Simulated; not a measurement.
# Barriers and T(E) in SiC/Mg, part 3 of 5

Is SiC/Mg a contact for electrons or for holes? The semiconductor is SiC zinc blende(111), undoped, with its far face capped by hydrogen, and the metal is Mg hcp(0001), in direct contact. After relaxation the nearest pair at the metal is Mg–Si at 3.00 Å, at a slant. The common net has a side of 3.097 Å, which strains the semiconductor by +0.0 % and the metal by -2.9 %, against typed lattice constants near PBE's. The first steps treat the bulk crystals alone.

PBE DFT, plane waves, PAW files (the session's first sound run).

So far. Step 4 (Relaxing the interfaces): The largest force component on a free atom ends at 0.0053 eV/Å. At one or more of this run's solves the program warned of density in the dipole ramp over its bound, where dipole, forces and levels can be off.

**5. The contact's transmission, atomic planes in the barrier 6, gap between the electrodes 10.01 Å**

This step: PBE DFT, plane waves, PAW files; ballistic transmission by layer matching between semi-infinite leads.

System of this step: SiC/Mg. The cell holds 33 atoms: 10 C, 10 Si, 12 Mg and 1 H. Its edges and angles: a = 3.097 Å, b = 3.097 Å, c = 69.578 Å, α = 90.0°, β = 90.0°, γ = 120.0°. Regions: left electrode, 14 atoms (7 C and 7 Si); barrier, 6 atoms (3 C and 3 Si); right electrode, 12 atoms (12 Mg). Vacuum lies along c.

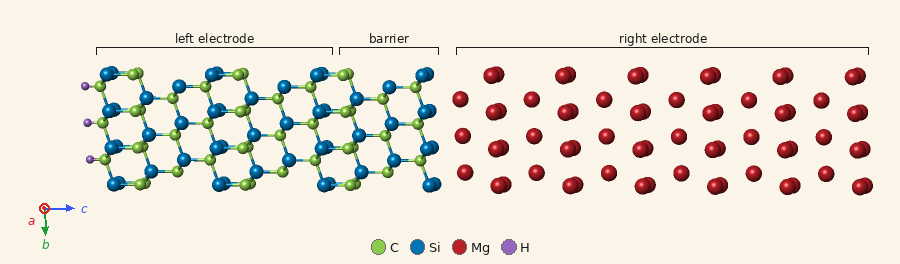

The cell of this step (carbon green, silicon blue, magnesium red, hydrogen purple). Bonds to atoms that aren't drawn are left out. 1×3×1 cells are drawn. Some periodic images of atoms are drawn too.

The semiconductor is one lead and the metal the other. The lead's open channels mark its band edges against the Fermi level.

The input, input.yaml:

```yaml
crystal:
  lattice:
    - [3.097, 0.0, 0.0]
    - [-1.5485, 2.6820806755, 0.0]
    - [0.0, 0.0, 69.5778340218]
  atoms:
    - { symbol: C, position: [0.66666667, 0.33333333, 0.1164163863] }
    - { symbol: Si, position: [0.0, 0.0, 0.1255013103] }
    - { symbol: C, position: [0.0, 0.0, 0.1527594611] }
    - { symbol: Si, position: [0.33333333, 0.66666667, 0.1618443851] }
    - { symbol: C, position: [0.33333333, 0.66666667, 0.189102536] }
    - { symbol: Si, position: [0.66666667, 0.33333333, 0.19818746] }
    - { symbol: C, position: [0.66666667, 0.33333333, 0.2254456108] }
    - { symbol: Si, position: [0.0, 0.0, 0.2345305349] }
    - { symbol: C, position: [0.0, 0.0, 0.2617886857] }
    - { symbol: Si, position: [0.33333333, 0.66666667, 0.2708736097] }
    - { symbol: C, position: [0.33333333, 0.66666667, 0.2981317606] }
    - { symbol: Si, position: [0.66666667, 0.33333333, 0.3072166846] }
    - { symbol: C, position: [0.66666667, 0.33333333, 0.3344625622] }
    - { symbol: Si, position: [0.0, 0.0, 0.3435379428] }
    - { symbol: C, position: [0.0, 0.0, 0.3707909459] }
    - { symbol: Si, position: [0.33333333, 0.66666667, 0.3798559726] }
    - { symbol: C, position: [0.33333333, 0.66666667, 0.4071290057] }
    - { symbol: Si, position: [0.66666667, 0.33333333, 0.4161468214] }
    - { symbol: C, position: [0.66666667, 0.33333333, 0.4434434118] }
    - { symbol: Si, position: [0.0, 0.0, 0.452800233] }
    - { symbol: Mg, position: [0.33333333, 0.66666667, 0.4873780044] }
    - { symbol: Mg, position: [0.0, 0.0, 0.5245018761] }
    - { symbol: Mg, position: [0.33333333, 0.66666667, 0.5614388359] }
    - { symbol: Mg, position: [0.0, 0.0, 0.598989326] }
    - { symbol: Mg, position: [0.33333333, 0.66666667, 0.636539816] }
    - { symbol: Mg, position: [0.0, 0.0, 0.6740903061] }
    - { symbol: Mg, position: [0.33333333, 0.66666667, 0.7116407961] }
    - { symbol: Mg, position: [0.0, 0.0, 0.7491912862] }
    - { symbol: Mg, position: [0.33333333, 0.66666667, 0.7867417763] }
    - { symbol: Mg, position: [0.0, 0.0, 0.8242922663] }
    - { symbol: Mg, position: [0.33333333, 0.66666667, 0.8618427564] }
    - { symbol: Mg, position: [0.0, 0.0, 0.8993932464] }
    - { symbol: H, position: [0.66666667, 0.33333333, 0.1006067536] }
kpoints:
  mp_grid: { grid: [12, 12, 1] }
scf:
  occupations: { method: fermi_dirac, width: 0.1 }
  max_iter: 150
hamiltonian:
  xc: pbe
efield:
  axis: 3
  dipole_correction: true
output:
  transmission:
    kmesh: [18, 18]
    e_range: [-2.5, 2.5]
    de: 0.05
    leads: [[5, 7], [26, 28]]
  dos: { projected: true, e_range: [-6, 5], de: 0.05 }
  write_potential: true
  write_density: true
  volumetric_format: npy
  elf: true
```

Started as:

```
> dft run input.yaml --threads 4 --pin off --max-ram 10240MiB --backend cpu --events-out ev --progress --plain --runs-dir out
```

Numbers of over 12 decimals in the logs are rounded to 6 here.

The program printed:

```text
[...]
Crystal: 33 atoms, lattice volume = 577.942 Å³
Basis set: ecut = 420 eV, 11261 PW (Γ)
Bands: 134, of which v1, the nominal top of the filled ones, is band 101 counted from 1 (100 counted from 0)
Symmetry: 6 space group operations
[...]
k-points: 19 of 144 (time reversal used)
[...]
SCF iter   1: F=—  HF=-31972.278336 eV  |F-HF|=—  |Δ(HF+E_count)|=         —  Δρ=2.82e-3  dr2=3.10e0  ethr=1.77e-3  p=-0.061 e·Å  D=-1.90e-2 V/Å  ΔV_dip=1.32 eV  dr2_dipole=1.25e0  V_vac-E_F(+/−)=3.72/2.45 eV  ⟨swp⟩=10.3  Hψ=13834  notcnv=0  defer=212
[...]
SCF iter  15: F=-31972.216910 eV  HF=-31972.216910 eV  |F-HF|=1.51e-8  |Δ(HF+E_count)|=   8.42e-9  Δρ=1.02e-6  dr2=2.17e-8  ethr=4.98e-11  p=-0.025 e·Å  D=-7.84e-3 V/Å  ΔV_dip=0.55 eV  dr2_dipole=9.27e-11  V_vac-E_F(+/−)=3.65/3.16 eV  ⟨swp⟩=18.8  Hψ=10839  notcnv=0
[...]
SCF 1 converged in 15 iterations: F = -31972.216910 eV  dr2 = 2.17e-8
[...]
transmission: 204 of 2035 steps passed
transmission: 409 of 2035 steps passed
[...]
transmission: 2035 of 2035 steps passed
WARN: The output density's exchange-correlation potential varies sharply where the density is thin. Do not read a vacuum level from v_tot or v_xc, or from such a field of the output density. On a cell that repeats whose density bears no net charge and no dipole along the vacuum's axis use v_es (v_loc + v_h of the components); under efield.dipole_correction with no amplitude use v_es + v_field, which holds any externa [...]
SCF converged after 15 iterations
Free energy (F): -31972.216910 eV
[...]
Internal energy: -31972.029563 eV  (E = F + TS)
E sigma→0 (E₀):  -31972.123236 eV
Entropy (-TS):   -0.187347 eV (-5.677 meV/atom)
Fermi energy:    5.924305 eV
Dipole field:    D = -0.007832 V/Å  (p = -0.025016 e·Å, saw-weighted, corrected)
Work function:   Φ+ = 3.6530 eV (in doubt: plateau slope 3.2e-1 eV/Å)   Φ− = 3.1555 eV
[...]
--- Band table (eV; the first three rows and the last of 19) ---
  k-point 0: bands = [... 97 lower, 4.8000, 4.8000, 4.9188, 4.9188, 5.2198, 6.0476, 6.9190, 7.8095, ... 29 higher]
  k-point 1: bands = [... 97 lower, 4.6085, 4.6422, 4.7449, 4.8475, 5.3344, 6.1665, 7.0381, 7.9286, ... 29 higher]
  k-point 2: bands = [... 97 lower, 4.4482, 4.5328, 4.6383, 4.7793, 5.6831, 6.5167, 7.3838, 8.2685, ... 29 higher]
  k-point 18: bands = [... 97 lower, 5.7828, 5.8545, 5.9235, 5.9648, 6.1201, 6.1399, 6.1464, 6.4308, ... 29 higher]
--- Transmission ---
  basis      : 73 plane waves across, 55 finite elements along
  points     : 37, standing for a mesh of 18 x 18
  energies   : 101 from -2.500000 to 2.500000 eV about the Fermi level, 0.050000 eV apart; the leads are filled to 0.000000 eV, and channels, transmission and decay are at 0.000000 eV
  crystal 0  : C1Si1, at the sites [5, 7], period 2.5287 Å, over 24.02 Å; its Hamiltonian steps by up to 6.9 meV
    offset         : up to 0.0000 Å between an atom of the period and one for which it stands
    channels       : 0.000000e0 a spin
    conductance    : none, the energies end too early or step too widely for 300 K: set another output.transmission.e_range or a lower de, or, where they end at an eighth of basis.ecutwfc, a higher one
    slowest decay  : 0.1459 /Å at (0.5000, 0.0000)
  crystal 1  : Mg2, at the sites [26, 28], period 5.2254 Å, over 26.13 Å; its Hamiltonian steps by up to 8.2 meV
[...]
channels       : 8.734568e-1 a spin
[...]
slowest decay  : 0.0152 /Å at (0.1667, 0.1667)
  junction   : crystal 0 to crystal 1, 19.48 to 46.29 Å
    transmission   : 0.000000e0 a spin
[...]
```

Run time: 3 min. Hardware: 4 threads of Arm Neoverse V1, shared host; peak memory 2.7 GiB; 12 min of CPU time.

The column dr2 measures how far the density is from self-consistency, as an energy; F and HF (Harris–Foulkes) agree once it is small.

Numbers from this step:

* free energy: -31972.2169 eV
* Fermi energy: 5.924 eV
* level to which the leads are filled: 0 eV from the Fermi level
* transmission at the Fermi level (a spin, zone mean): 0
* channels of the lower lead: 0
* channels of the upper lead: 0.8735
* potential step in the lower lead: 6.9 meV
* potential step in the upper lead: 8.2 meV

One spin. Transmission, zone mean against energy, zero at the Fermi level:

| energy (eV) | transmission, zone mean |
| --- | --- |
| -2.500 | 0.595 |
| -2.000 | 0.386 |
| -1.500 | 0.112 |
| -1.000 | 0 |
| -0.500 | 0 |
| 0.000 | 0 |
| 0.500 | 0.0163 |
| 1.000 | 0.103 |
| 1.500 | 0.219 |
| 2.000 | 0.312 |
| 2.400 | 0.412 |
| 2.500 | 0.391 |

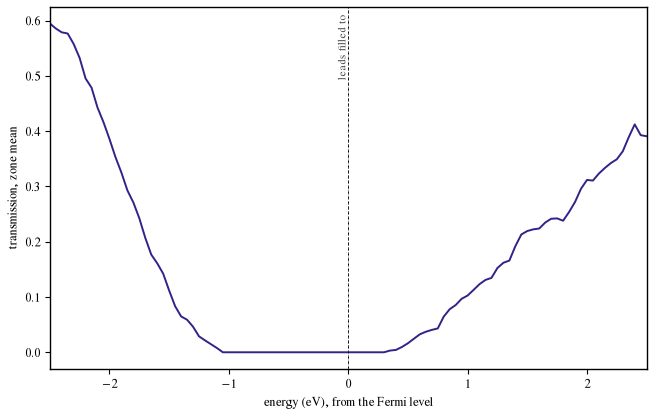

Transmission, zone mean, plotted against energy.

One spin. Open channels, zone mean against energy, zero at the Fermi level:

| energy (eV) | lower lead | upper lead |
| --- | --- | --- |
| -2.5000 | 1.41 | 0.818 |
| -2.2500 | 1.30 | 0.873 |
| -2.0000 | 0.935 | 0.929 |
| -1.7500 | 0.620 | 0.926 |
| -1.5000 | 0.435 | 0.892 |
| -1.2500 | 0.157 | 1.02 |
| -1.0000 | 0 | 1.02 |
| -0.7500 | 0 | 0.948 |
| -0.5000 | 0 | 0.787 |
| -0.2500 | 0 | 0.781 |
| 0.0000 | 0 | 0.873 |
| 0.2500 | 0 | 0.929 |
| 0.5000 | 0.0278 | 0.954 |
| 0.7500 | 0.0648 | 1.32 |
| 1.0000 | 0.139 | 1.27 |
| 1.2500 | 0.213 | 1.25 |
| 1.5000 | 0.306 | 1.29 |
| 1.7500 | 0.343 | 1.25 |
| 2.0000 | 0.472 | 1.28 |
| 2.2500 | 0.528 | 1.45 |
| 2.5000 | 0.602 | 1.47 |

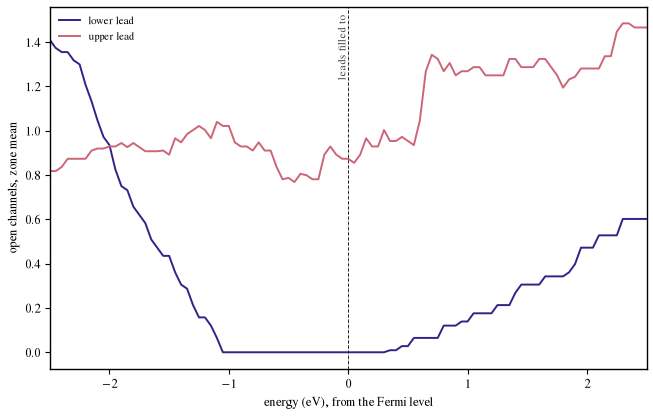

Open channels, zone mean against energy.

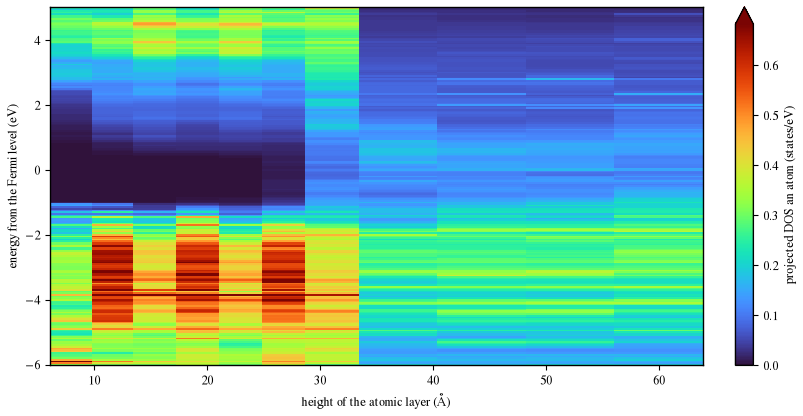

Projected DOS an atom over height of the atomic layer and energy from the Fermi level. Layers: H C Si C Si C Si C Si C Si C Si C Si C Si C Si C Si Mg Mg Mg Mg Mg Mg Mg Mg Mg Mg Mg Mg; projections on atoms miss part of the total, and the computed bands can run out at the top of the range; a column is the mean of 3 neighbouring layers, the last of those left over.

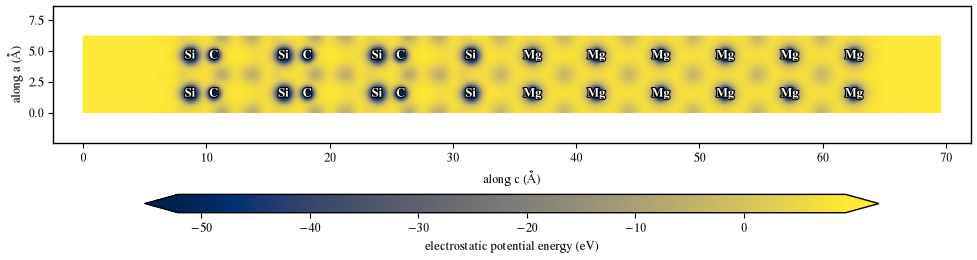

Electrostatic potential energy in the ca plane at fractional y = 0.000, with atoms of Si and C and Mg within 0.2 Å of it. With pseudopotentials it is smooth inside the atoms' cores, unlike the true potential. The map starts off the cell's origin, so that atoms lie inside it.

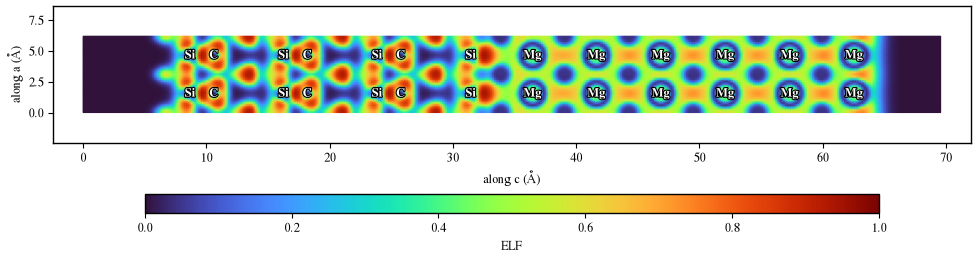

ELF in the ca plane at fractional y = 0.000, with atoms of Si and C and Mg within 0.2 Å of it. It is the smooth field of the valence electrons, not physical close to the nuclei. The map starts off the cell's origin, so that atoms lie inside it.

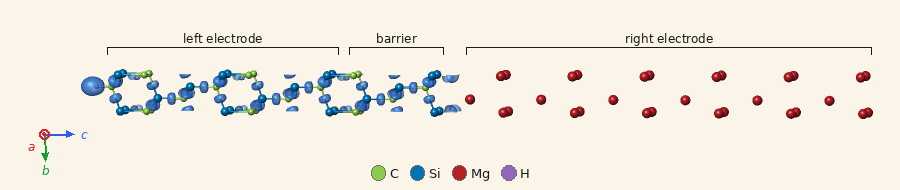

Surface of ELF = 0.85. Bonds to atoms that aren't drawn are left out. H lies hidden behind other atoms in this view.

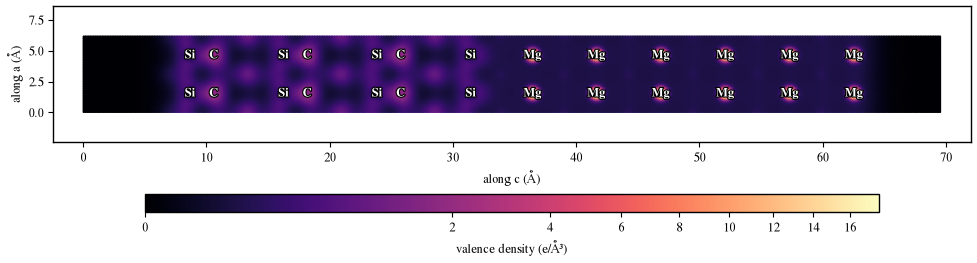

Valence density in the ca plane at fractional y = 0.000, with atoms of Si and C and Mg within 0.2 Å of it. It is the smooth field of the valence electrons, not physical close to the nuclei. The map starts off the cell's origin, so that atoms lie inside it. The colour scale is stretched toward low values.

The semiconductor's channels close between -1.10 and +0.35 eV. In the worse lead the potential repeats within 8.2 meV, which the program lets pass. At one or more of this run's solves the program warned of density in the dipole ramp over its bound, where dipole, forces and levels can be off.

(Part 3 of 5 ends here.)

[Logs are printed without paths, hosts, clocks, repeated set-up lines and the standing remarks that a program may print on its own settings, such as how far it seeks lower states.]

[Hosts, paths, dates, database ids (printed as entryN), source tags and the programs' standing remarks are cut or masked in the printed files.]
